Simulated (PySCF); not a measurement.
# HBrCl−, a complex of two parts as drawn: interaction energy, part 3 of 4

PySCF 2.14.0. Atoms count from 0, parts from 1.

### Step 7. Coupled-cluster interaction energy: CCSD(T) and MP2, 1.79 Å

Job settings and geometry (Å):

```
{"job": {"kind": "intercc", "basis": "aug-cc-pVDZ", "basis_mid": "aug-cc-pVTZ", "basis_large": "aug-cc-pVQZ"}, "charge": -1, "multiplicity": 1, "parts": [{"atoms": "0-1", "charge": 0, "multiplicity": 1}, {"atoms": "2-2", "charge": -1, "multiplicity": 1}]}
Br     0.833427     0.154557     0.186900
H     -0.890019    -0.388046    -0.376409
Cl    -2.521450    -0.899221    -0.909254
```

Level: CCSD(T)/aug-cc-pVDZ and MP2/aug-cc-pVTZ, aug-cc-pVQZ counterpoise interaction energy, frozen core, gas phase.

The program printed:

```text
part 1, own basis, geometry of the cluster: E = -2572.9874812804 (as before)

part 2, own basis, geometry of the cluster: E = -459.5737370343 (as before)

part 1, own basis, relaxed alone: E = -2573.0487568564 (as before)

part 2, own basis, relaxed alone: E = -459.5737370343 (as before)

cluster
final grid: 4696 points
cycle   1  E = -3032.6206219894  dE = -6.914e-02  |g| = 1.255e-01  |ddm| = 1.022e+00
cycle   2  E = -3032.6327319120  dE = -1.211e-02  |g| = 5.561e-02  |ddm| = 3.354e-01
cycle   3  E = -3032.6360134961  dE = -3.282e-03  |g| = 2.979e-02  |ddm| = 1.712e-01
cycle   4  E = -3032.6369057594  dE = -8.923e-04  |g| = 7.212e-03  |ddm| = 1.098e-01
cycle   5  E = -3032.6369632942  dE = -5.753e-05  |g| = 1.980e-03  |ddm| = 2.664e-02
cycle   6  E = -3032.6369659828  dE = -2.689e-06  |g| = 3.959e-04  |ddm| = 5.258e-03
cycle   7  E = -3032.6369660746  dE = -9.173e-08  |g| = 8.724e-05  |ddm| = 1.046e-03
cycle   8  E = -3032.6369660789  dE = -4.336e-09  |g| = 2.108e-05  |ddm| = 2.146e-04
cycle   9  E = -3032.6369660793  dE = -3.979e-10  |g| = 4.550e-06  |ddm| = 8.937e-05
converged SCF energy = -3032.6369660793

part 1 in the basis of the cluster
final grid: 4696 points
cycle   1  E = -2572.9875040624  dE = -2.137e-05  |g| = 8.041e-04  |ddm| = 1.187e-01
cycle   2  E = -2572.9875042193  dE = -1.569e-07  |g| = 9.956e-05  |ddm| = 1.274e-02
cycle   3  E = -2572.9875042220  dE = -2.699e-09  |g| = 3.313e-05  |ddm| = 1.633e-03
cycle   4  E = -2572.9875042221  dE = -1.314e-10  |g| = 4.792e-06  |ddm| = 8.902e-05
converged SCF energy = -2572.9875042221

part 2 in the basis of the cluster
final grid: 4696 points
cycle   1  E = -459.5736029168  dE = -3.264e-05  |g| = 1.126e-03  |ddm| = 5.527e-02
cycle   2  E = -459.5736032718  dE = -3.551e-07  |g| = 1.909e-04  |ddm| = 8.080e-03
cycle   3  E = -459.5736032956  dE = -2.380e-08  |g| = 8.867e-05  |ddm| = 1.835e-03
cycle   4  E = -459.5736032981  dE = -2.455e-09  |g| = 1.627e-05  |ddm| = 3.767e-04
cycle   5  E = -459.5736032984  dE = -3.186e-10  |g| = 2.779e-06  |ddm| = 1.872e-04
converged SCF energy = -459.5736032984

Interaction energy (kcal/mol)
  counterpoise      -52.388
  uncorrected       -53.907
  dispersion part     0.000
  deformation        36.190
  binding           -16.198

Decomposition of the uncorrected value (kcal/mol)
  electrostatic     -35.104
  Pauli              41.110
  orbital           -53.642
  dispersion          0.000
  correlation        -6.271

Charge of each part in the cluster: -0.273 -0.727
part 1, own basis, geometry of the cluster: E = -2572.9901522404 (as before)

part 2, own basis, geometry of the cluster: E = -459.5765936161 (as before)

part 1, own basis, relaxed alone: E = -2573.0516877922 (as before)

part 2, own basis, relaxed alone: E = -459.5765936161 (as before)

cluster
final grid: 4696 points
cycle   1  E = -3032.6260322675  dE = -6.908e-02  |g| = 1.273e-01  |ddm| = 1.087e+00
cycle   2  E = -3032.6381859086  dE = -1.215e-02  |g| = 5.727e-02  |ddm| = 3.466e-01
cycle   3  E = -3032.6414208020  dE = -3.235e-03  |g| = 3.135e-02  |ddm| = 1.862e-01
cycle   4  E = -3032.6423986888  dE = -9.779e-04  |g| = 8.462e-03  |ddm| = 1.331e-01
cycle   5  E = -3032.6424686139  dE = -6.993e-05  |g| = 2.512e-03  |ddm| = 3.449e-02
cycle   6  E = -3032.6424728922  dE = -4.278e-06  |g| = 4.921e-04  |ddm| = 8.404e-03
cycle   7  E = -3032.6424730323  dE = -1.402e-07  |g| = 1.117e-04  |ddm| = 1.619e-03
cycle   8  E = -3032.6424730392  dE = -6.837e-09  |g| = 2.543e-05  |ddm| = 3.823e-04
cycle   9  E = -3032.6424730397  dE = -5.143e-10  |g| = 5.410e-06  |ddm| = 1.046e-04
converged SCF energy = -3032.6424730397

part 1 in the basis of the cluster
final grid: 4696 points
cycle   1  E = -2572.9901595600  dE = -5.181e-06  |g| = 3.816e-04  |ddm| = 8.304e-02
cycle   2  E = -2572.9901596028  dE = -4.276e-08  |g| = 4.435e-05  |ddm| = 7.965e-03
cycle   3  E = -2572.9901596039  dE = -1.120e-09  |g| = 7.486e-06  |ddm| = 1.102e-03
cycle   4  E = -2572.9901596039  dE = -3.820e-11  |g| = 3.280e-06  |ddm| = 7.256e-05
converged SCF energy = -2572.9901596039

part 2 in the basis of the cluster
final grid: 4696 points
cycle   1  E = -459.5764418699  dE = -7.584e-06  |g| = 7.095e-04  |ddm| = 6.185e-02
cycle   2  E = -459.5764421018  dE = -2.319e-07  |g| = 1.896e-04  |ddm| = 6.474e-03
cycle   3  E = -459.5764421262  dE = -2.437e-08  |g| = 8.340e-05  |ddm| = 1.302e-03
cycle   4  E = -459.5764421300  dE = -3.786e-09  |g| = 1.062e-05  |ddm| = 5.666e-04
cycle   5  E = -459.5764421301  dE = -1.370e-10  |g| = 2.147e-06  |ddm| = 1.521e-04
converged SCF energy = -459.5764421301

Interaction energy (kcal/mol)
  counterpoise      -53.333
  uncorrected       -54.575
  dispersion part     0.000
  deformation        36.571
  binding           -16.761

Decomposition of the uncorrected value (kcal/mol)
  electrostatic     -35.169
  Pauli              41.213
  orbital           -53.662
  dispersion          0.000
  correlation        -6.957

Charge of each part in the cluster: -0.274 -0.726
part 1 in the basis of the cluster: E(HF) = -2572.913142564  E2 = -0.157671016  E(CCSD corr) = -0.175427031  (T) = -0.005080014
part 2 in the basis of the cluster: E(HF) = -459.563813063  E2 = -0.160634759  E(CCSD corr) = -0.172124986  (T) = -0.004380268
cluster: E(HF) = -3032.553033205  E2 = -0.322597643  E(CCSD corr) = -0.343800867  (T) = -0.010353219

Counterpoise interaction energy (kcal/mol)
  hf_small                 -47.739
  mp2_small                -50.433
  ccsd_small               -45.386
  ccsdt_small              -45.946
  hf_large                 -47.610
  mp2_large                -53.333
  hf_middle                -47.602
  mp2_middle               -52.388
  scs_mp2_large            -50.292
  mp2_limit                -54.016
  ccsdt_less_mp2             4.487
  ccsdt_limit_estimate     -49.529
  bsse_mp2_large             1.242
```

Wall time 36 s (1 thread of Arm Neoverse N1, shared host); peak memory 0.55 GiB.

Contacts at this geometry (a selection, picked against the atoms' radii; other short pairs can be missing):

| atoms | distance (Å) | kind (by distance and angle) | angle (°) |
| --- | --- | --- | --- |
| H1···Cl2 | 1.79 | inside the van der Waals sum | – |

| method | interaction energy (kcal/mol) | from CCSD(T), limit estimate (kcal/mol) |
| --- | --- | --- |
| HF/aug-cc-pVDZ | -47.74 | +1.79 |
| MP2/aug-cc-pVDZ | -50.43 | -0.90 |
| CCSD/aug-cc-pVDZ | -45.39 | +4.14 |
| CCSD(T)/aug-cc-pVDZ | -45.95 | +3.58 |
| HF/aug-cc-pVQZ | -47.61 | +1.92 |
| MP2/aug-cc-pVQZ | -53.33 | -3.80 |
| SCS-MP2/aug-cc-pVQZ | -50.29 | -0.76 |
| MP2, extrapolated | -54.02 | -4.49 |
| CCSD(T), limit estimate | -49.53 | 0 |

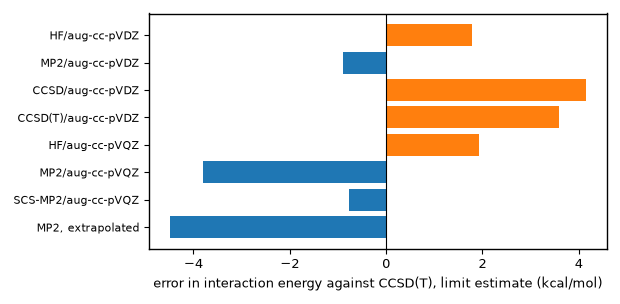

Deviations from CCSD(T), limit estimate, method by method.

These energies keep the parts at their geometry in the cluster; deforming them to it costs 36.57 kcal/mol (MP2).

### Step 8. Coupled-cluster interaction energy: CCSD(T) and MP2, 1.29 Å

Same as in step 7 but for these lines:

```diff
@@ -3,2 +3,2 @@
 H     -0.890019    -0.388046    -0.376409
-Cl    -2.521450    -0.899221    -0.909254
+Cl    -2.064650    -0.756092    -0.760057
```

With the program's defaults for keys left out, this is: CCSD(T)/aug-cc-pVDZ and MP2/aug-cc-pVTZ, aug-cc-pVQZ counterpoise interaction energy, frozen core, gas phase.

The program printed:

```text
part 1, own basis, geometry of the cluster: E = -2572.9874812804 (as before)

part 2, own basis, geometry of the cluster: E = -459.5737370343 (as before)

part 1, own basis, relaxed alone: E = -2573.0487568564 (as before)

part 2, own basis, relaxed alone: E = -459.5737370343 (as before)

cluster
final grid: 4696 points
cycle   1  E = -3032.6184798451  dE = -2.051e-01  |g| = 2.113e-01  |ddm| = 2.258e+00
cycle   2  E = -3032.6460683411  dE = -2.759e-02  |g| = 8.630e-02  |ddm| = 5.947e-01
cycle   3  E = -3032.6521609934  dE = -6.093e-03  |g| = 3.708e-02  |ddm| = 2.555e-01
cycle   4  E = -3032.6533609187  dE = -1.200e-03  |g| = 9.450e-03  |ddm| = 1.177e-01
cycle   5  E = -3032.6534386348  dE = -7.772e-05  |g| = 2.653e-03  |ddm| = 2.699e-02
cycle   6  E = -3032.6534426214  dE = -3.987e-06  |g| = 5.743e-04  |ddm| = 5.735e-03
cycle   7  E = -3032.6534428131  dE = -1.917e-07  |g| = 1.434e-04  |ddm| = 1.402e-03
cycle   8  E = -3032.6534428247  dE = -1.159e-08  |g| = 3.323e-05  |ddm| = 3.583e-04
cycle   9  E = -3032.6534428259  dE = -1.257e-09  |g| = 7.774e-06  |ddm| = 2.013e-04
cycle  10  E = -3032.6534428260  dE = -2.365e-11  |g| = 2.392e-06  |ddm| = 3.084e-05
converged SCF energy = -3032.6534428260

part 1 in the basis of the cluster
final grid: 4696 points
cycle   1  E = -2572.9875175185  dE = -3.515e-05  |g| = 1.120e-03  |ddm| = 2.461e-01
cycle   2  E = -2572.9875178210  dE = -3.024e-07  |g| = 1.430e-04  |ddm| = 2.449e-02
cycle   3  E = -2572.9875178269  dE = -5.959e-09  |g| = 4.477e-05  |ddm| = 3.004e-03
cycle   4  E = -2572.9875178272  dE = -2.615e-10  |g| = 6.789e-06  |ddm| = 1.457e-04
converged SCF energy = -2572.9875178272

part 2 in the basis of the cluster
final grid: 4696 points
cycle   1  E = -459.5736056562  dE = -6.177e-05  |g| = 1.495e-03  |ddm| = 1.445e-01
cycle   2  E = -459.5736062012  dE = -5.450e-07  |g| = 2.225e-04  |ddm| = 2.254e-02
cycle   3  E = -459.5736062321  dE = -3.094e-08  |g| = 9.397e-05  |ddm| = 4.593e-03
cycle   4  E = -459.5736062347  dE = -2.594e-09  |g| = 1.794e-05  |ddm| = 5.619e-04
cycle   5  E = -459.5736062351  dE = -3.757e-10  |g| = 3.040e-06  |ddm| = 2.992e-04
converged SCF energy = -459.5736062351

Interaction energy (kcal/mol)
  counterpoise      -59.948
  uncorrected       -63.070
  dispersion part     0.000
  deformation        36.190
  binding           -23.758

Decomposition of the uncorrected value (kcal/mol)
  electrostatic     -65.332
  Pauli             157.999
  orbital          -150.660
  dispersion          0.000
  correlation        -5.078

Charge of each part in the cluster: -0.428 -0.572
part 1, own basis, geometry of the cluster: E = -2572.9901522404 (as before)

part 2, own basis, geometry of the cluster: E = -459.5765936161 (as before)

part 1, own basis, relaxed alone: E = -2573.0516877922 (as before)

part 2, own basis, relaxed alone: E = -459.5765936161 (as before)

cluster
final grid: 4696 points
cycle   1  E = -3032.6240746987  dE = -2.056e-01  |g| = 2.172e-01  |ddm| = 2.375e+00
cycle   2  E = -3032.6518488733  dE = -2.777e-02  |g| = 8.888e-02  |ddm| = 5.231e-01
cycle   3  E = -3032.6578779923  dE = -6.029e-03  |g| = 3.927e-02  |ddm| = 2.467e-01
cycle   4  E = -3032.6592716323  dE = -1.394e-03  |g| = 1.047e-02  |ddm| = 1.434e-01
cycle   5  E = -3032.6593555046  dE = -8.387e-05  |g| = 3.321e-03  |ddm| = 3.347e-02
cycle   6  E = -3032.6593612306  dE = -5.726e-06  |g| = 7.246e-04  |ddm| = 9.563e-03
cycle   7  E = -3032.6593614960  dE = -2.654e-07  |g| = 1.884e-04  |ddm| = 2.253e-03
cycle   8  E = -3032.6593615148  dE = -1.883e-08  |g| = 3.907e-05  |ddm| = 7.047e-04
cycle   9  E = -3032.6593615165  dE = -1.654e-09  |g| = 1.060e-05  |ddm| = 2.731e-04
cycle  10  E = -3032.6593615165  dE = -7.230e-11  |g| = 3.390e-06  |ddm| = 4.875e-05
converged SCF energy = -3032.6593615165

part 1 in the basis of the cluster
final grid: 4696 points
cycle   1  E = -2572.9901624695  dE = -7.985e-06  |g| = 5.010e-04  |ddm| = 1.444e-01
cycle   2  E = -2572.9901625243  dE = -5.480e-08  |g| = 5.203e-05  |ddm| = 1.064e-02
cycle   3  E = -2572.9901625255  dE = -1.174e-09  |g| = 7.885e-06  |ddm| = 1.138e-03
cycle   4  E = -2572.9901625255  dE = -5.457e-11  |g| = 3.352e-06  |ddm| = 7.377e-05
converged SCF energy = -2572.9901625255

part 2 in the basis of the cluster
final grid: 4696 points
cycle   1  E = -459.5764213498  dE = -1.063e-05  |g| = 8.226e-04  |ddm| = 1.361e-01
cycle   2  E = -459.5764216435  dE = -2.937e-07  |g| = 2.141e-04  |ddm| = 1.678e-02
cycle   3  E = -459.5764216735  dE = -2.999e-08  |g| = 9.407e-05  |ddm| = 2.444e-03
cycle   4  E = -459.5764216781  dE = -4.520e-09  |g| = 1.256e-05  |ddm| = 8.127e-04
cycle   5  E = -459.5764216783  dE = -1.947e-10  |g| = 2.271e-06  |ddm| = 1.958e-04
converged SCF energy = -459.5764216783

Interaction energy (kcal/mol)
  counterpoise      -61.740
  uncorrected       -64.010
  dispersion part     0.000
  deformation        36.571
  binding           -25.169

Decomposition of the uncorrected value (kcal/mol)
  electrostatic     -65.541
  Pauli             158.443
  orbital          -151.132
  dispersion          0.000
  correlation        -5.779

Charge of each part in the cluster: -0.428 -0.572
part 1 in the basis of the cluster: E(HF) = -2572.913196166  E2 = -0.158268344  E(CCSD corr) = -0.175993864  (T) = -0.005139218
part 2 in the basis of the cluster: E(HF) = -459.563829437  E2 = -0.163282176  E(CCSD corr) = -0.175074483  (T) = -0.004696698
cluster: E(HF) = -3032.567916172  E2 = -0.318766171  E(CCSD corr) = -0.340508061  (T) = -0.009017819

Counterpoise interaction energy (kcal/mol)
  hf_small                 -57.035
  mp2_small                -55.288
  ccsd_small               -50.408
  ccsdt_small              -49.895
  hf_large                 -58.219
  mp2_large                -61.740
  hf_middle                -57.931
  mp2_middle               -59.948
  scs_mp2_large            -58.300
  mp2_limit                -62.838
  ccsdt_less_mp2             5.393
  ccsdt_limit_estimate     -57.445
  bsse_mp2_large             2.270
```

Run time: 37 s. Hardware: 1 thread of Arm Neoverse N1, shared host; peak memory 0.55 GiB.

Contacts at this geometry (a selection, picked against the atoms' radii; other short pairs can be missing):

| atoms | distance (Å) | kind (by distance and angle) | angle (°) |
| --- | --- | --- | --- |
| H1···Cl2 | 1.29 | bonding distance | – |

Differences are taken before rounding.

| method | interaction energy (kcal/mol) | from CCSD(T), limit estimate (kcal/mol) |
| --- | --- | --- |
| HF/aug-cc-pVDZ | -57.03 | +0.41 |
| MP2/aug-cc-pVDZ | -55.29 | +2.16 |
| CCSD/aug-cc-pVDZ | -50.41 | +7.04 |
| CCSD(T)/aug-cc-pVDZ | -49.89 | +7.55 |
| HF/aug-cc-pVQZ | -58.22 | -0.77 |
| MP2/aug-cc-pVQZ | -61.74 | -4.29 |
| SCS-MP2/aug-cc-pVQZ | -58.30 | -0.85 |
| MP2, extrapolated | -62.84 | -5.39 |
| CCSD(T), limit estimate | -57.45 | 0 |

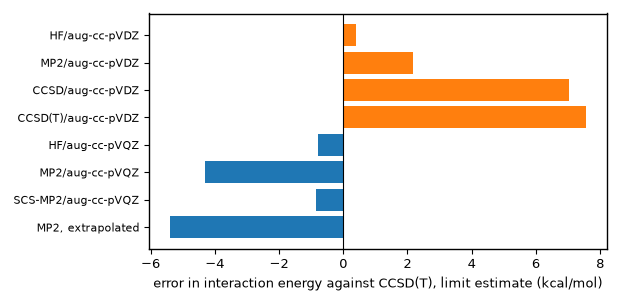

Error of each method against CCSD(T), limit estimate.

These energies keep the parts at their geometry in the cluster; deforming them to it costs 36.57 kcal/mol (MP2).

At this geometry H1 has moved to Cl2 of another part (1.29 Å), so this energy is mostly that of cutting a chemical bond between strained fragments, not an intermolecular interaction.

### Step 9. Coupled-cluster interaction energy: CCSD(T) and MP2, 2.15 Å

Same as in step 8 but for these lines:

```diff
@@ -3,2 +3,2 @@
 H     -0.890019    -0.388046    -0.376409
-Cl    -2.064650    -0.756092    -0.760057
+Cl    -2.847736    -1.001456    -1.015823
```

Level: CCSD(T)/aug-cc-pVDZ and MP2/aug-cc-pVTZ, aug-cc-pVQZ counterpoise interaction energy, frozen core, gas phase.

The program printed:

```text
part 1, own basis, geometry of the cluster: E = -2572.9874812804 (as before)

part 2, own basis, geometry of the cluster: E = -459.5737370343 (as before)

part 1, own basis, relaxed alone: E = -2573.0487568564 (as before)

part 2, own basis, relaxed alone: E = -459.5737370343 (as before)

cluster
final grid: 4696 points
cycle   1  E = -3032.6053106169  dE = -3.293e-02  |g| = 8.748e-02  |ddm| = 6.345e-01
cycle   2  E = -3032.6114272773  dE = -6.117e-03  |g| = 3.933e-02  |ddm| = 2.316e-01
cycle   3  E = -3032.6130135449  dE = -1.586e-03  |g| = 2.254e-02  |ddm| = 1.108e-01
cycle   4  E = -3032.6136056011  dE = -5.921e-04  |g| = 5.348e-03  |ddm| = 9.287e-02
cycle   5  E = -3032.6136413427  dE = -3.574e-05  |g| = 1.498e-03  |ddm| = 2.264e-02
cycle   6  E = -3032.6136430271  dE = -1.684e-06  |g| = 2.778e-04  |ddm| = 4.195e-03
cycle   7  E = -3032.6136430767  dE = -4.965e-08  |g| = 6.734e-05  |ddm| = 7.558e-04
cycle   8  E = -3032.6136430796  dE = -2.845e-09  |g| = 1.526e-05  |ddm| = 1.955e-04
cycle   9  E = -3032.6136430797  dE = -1.683e-10  |g| = 3.906e-06  |ddm| = 5.901e-05
converged SCF energy = -3032.6136430797

part 1 in the basis of the cluster
final grid: 4696 points
cycle   1  E = -2572.9874937984  dE = -1.233e-05  |g| = 5.274e-04  |ddm| = 6.695e-02
cycle   2  E = -2572.9874938724  dE = -7.402e-08  |g| = 6.401e-05  |ddm| = 5.898e-03
cycle   3  E = -2572.9874938737  dE = -1.243e-09  |g| = 2.264e-05  |ddm| = 6.440e-04
cycle   4  E = -2572.9874938737  dE = -8.913e-11  |g| = 3.762e-06  |ddm| = 3.964e-05
converged SCF energy = -2572.9874938737

part 2 in the basis of the cluster
final grid: 4696 points
cycle   1  E = -459.5736088140  dE = -2.433e-05  |g| = 1.030e-03  |ddm| = 6.284e-02
cycle   2  E = -459.5736091622  dE = -3.482e-07  |g| = 1.862e-04  |ddm| = 8.180e-03
cycle   3  E = -459.5736091844  dE = -2.227e-08  |g| = 8.560e-05  |ddm| = 1.638e-03
cycle   4  E = -459.5736091867  dE = -2.271e-09  |g| = 1.492e-05  |ddm| = 3.414e-04
cycle   5  E = -459.5736091870  dE = -2.635e-10  |g| = 2.499e-06  |ddm| = 1.520e-04
converged SCF energy = -459.5736091870

Interaction energy (kcal/mol)
  counterpoise      -37.439
  uncorrected       -38.373
  dispersion part     0.000
  deformation        36.190
  binding            -1.249

Decomposition of the uncorrected value (kcal/mol)
  electrostatic     -22.232
  Pauli              15.132
  orbital           -25.893
  dispersion          0.000
  correlation        -5.381

Charge of each part in the cluster: -0.172 -0.828
part 1, own basis, geometry of the cluster: E = -2572.9901522404 (as before)

part 2, own basis, geometry of the cluster: E = -459.5765936161 (as before)

part 1, own basis, relaxed alone: E = -2573.0516877922 (as before)

part 2, own basis, relaxed alone: E = -459.5765936161 (as before)

cluster
final grid: 4696 points
cycle   1  E = -3032.6107075175  dE = -3.298e-02  |g| = 8.920e-02  |ddm| = 6.752e-01
cycle   2  E = -3032.6168572980  dE = -6.150e-03  |g| = 4.115e-02  |ddm| = 2.484e-01
cycle   3  E = -3032.6184190862  dE = -1.562e-03  |g| = 2.366e-02  |ddm| = 1.238e-01
cycle   4  E = -3032.6190534411  dE = -6.344e-04  |g| = 6.367e-03  |ddm| = 1.059e-01
cycle   5  E = -3032.6191003642  dE = -4.692e-05  |g| = 1.884e-03  |ddm| = 2.993e-02
cycle   6  E = -3032.6191030091  dE = -2.645e-06  |g| = 3.465e-04  |ddm| = 6.849e-03
cycle   7  E = -3032.6191030867  dE = -7.767e-08  |g| = 8.909e-05  |ddm| = 1.184e-03
cycle   8  E = -3032.6191030911  dE = -4.401e-09  |g| = 2.067e-05  |ddm| = 2.837e-04
cycle   9  E = -3032.6191030914  dE = -2.633e-10  |g| = 5.751e-06  |ddm| = 6.380e-05
converged SCF energy = -3032.6191030914

part 1 in the basis of the cluster
final grid: 4696 points
cycle   1  E = -2572.9901569553  dE = -3.909e-06  |g| = 3.120e-04  |ddm| = 5.969e-02
cycle   2  E = -2572.9901569902  dE = -3.489e-08  |g| = 3.858e-05  |ddm| = 6.060e-03
cycle   3  E = -2572.9901569911  dE = -9.618e-10  |g| = 6.693e-06  |ddm| = 8.496e-04
converged SCF energy = -2572.9901569911

part 2 in the basis of the cluster
final grid: 4696 points
cycle   1  E = -459.5764534109  dE = -5.570e-06  |g| = 6.502e-04  |ddm| = 3.006e-02
cycle   2  E = -459.5764536156  dE = -2.047e-07  |g| = 1.765e-04  |ddm| = 3.550e-03
cycle   3  E = -459.5764536371  dE = -2.156e-08  |g| = 7.778e-05  |ddm| = 1.116e-03
cycle   4  E = -459.5764536405  dE = -3.368e-09  |g| = 9.738e-06  |ddm| = 5.386e-04
cycle   5  E = -459.5764536406  dE = -1.120e-10  |g| = 2.130e-06  |ddm| = 1.267e-04
converged SCF energy = -459.5764536406

Interaction energy (kcal/mol)
  counterpoise      -38.013
  uncorrected       -38.735
  dispersion part     0.000
  deformation        36.571
  binding            -1.442

Decomposition of the uncorrected value (kcal/mol)
  electrostatic     -22.145
  Pauli              15.161
  orbital           -25.961
  dispersion          0.000
  correlation        -5.789

Charge of each part in the cluster: -0.172 -0.828
part 1 in the basis of the cluster: E(HF) = -2572.913098444  E2 = -0.157396468  E(CCSD corr) = -0.175152300  (T) = -0.005050954
part 2 in the basis of the cluster: E(HF) = -459.563751434  E2 = -0.160033306  E(CCSD corr) = -0.171489363  (T) = -0.004290389
cluster: E(HF) = -3032.529719271  E2 = -0.322297061  E(CCSD corr) = -0.344652484  (T) = -0.010652496

Counterpoise interaction energy (kcal/mol)
  hf_small                 -33.176
  mp2_small                -36.230
  ccsd_small               -31.928
  ccsdt_small              -32.751
  hf_large                 -32.940
  mp2_large                -38.013
  hf_middle                -32.969
  mp2_middle               -37.439
  scs_mp2_large            -35.634
  mp2_limit                -38.454
  ccsdt_less_mp2             3.480
  ccsdt_limit_estimate     -34.974
  bsse_mp2_large             0.722
```

Run time: 37 s. Hardware: 1 thread of Arm Neoverse N1, shared host; peak memory 0.55 GiB.

Contacts at this geometry (a selection, picked against the atoms' radii; other short pairs can be missing):

| atoms | distance (Å) | kind (by distance and angle) | angle (°) |
| --- | --- | --- | --- |
| H1···Cl2 | 2.15 | inside the van der Waals sum | – |

Differences are taken before rounding.

| method | interaction energy (kcal/mol) | from CCSD(T), limit estimate (kcal/mol) |
| --- | --- | --- |
| HF/aug-cc-pVDZ | -33.18 | +1.80 |
| MP2/aug-cc-pVDZ | -36.23 | -1.26 |
| CCSD/aug-cc-pVDZ | -31.93 | +3.05 |
| CCSD(T)/aug-cc-pVDZ | -32.75 | +2.22 |
| HF/aug-cc-pVQZ | -32.94 | +2.03 |
| MP2/aug-cc-pVQZ | -38.01 | -3.04 |
| SCS-MP2/aug-cc-pVQZ | -35.63 | -0.66 |
| MP2, extrapolated | -38.45 | -3.48 |
| CCSD(T), limit estimate | -34.97 | 0 |

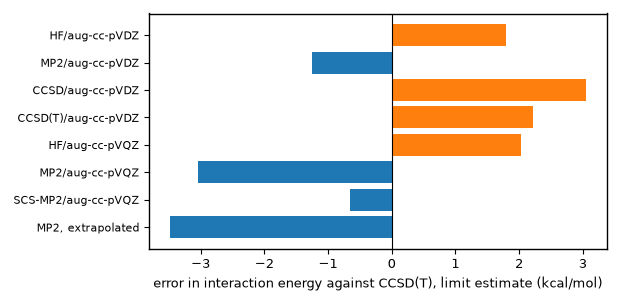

Deviations from CCSD(T), limit estimate, method by method.

These energies keep the parts at their geometry in the cluster; deforming them to it costs 36.57 kcal/mol (MP2).

(Part 3 of 4 ends here.)
